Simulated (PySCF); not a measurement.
```xyz
8
charge 0, multiplicity 1
Cl   -1.7486   -2.6440    0.0773
Al   -1.4954   -0.5773    0.0474
Cl   -3.0745    0.7781    0.0831
Cl   -0.0513   -0.0103   -1.6185
Al    1.4777    0.5896   -0.0389
Cl    1.7435    2.6547   -0.0712
Cl    3.0485   -0.7751   -0.0718
Cl    0.0306    0.0303    1.6270
```

Work out the structure from the coordinates.

The molecule is Al₂Cl₆. SMILES: `[Cl][Al-]1([Cl])[Cl+][Al-]([Cl])([Cl])[Cl+]1`. Coordination, clear cases only: 2 Cl bent.

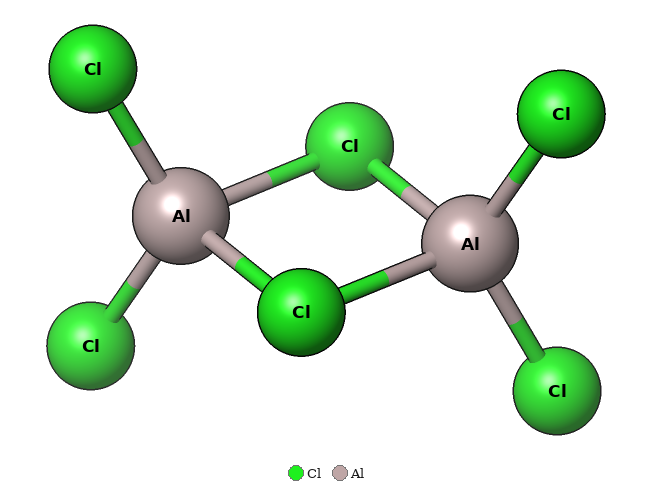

Figure drawn from computed geometries.

Run time: the BP86/pcSseg-1 NMR shielding run behind this (8 atoms in its input) took 29 s of wall time on one thread (processor not recorded).
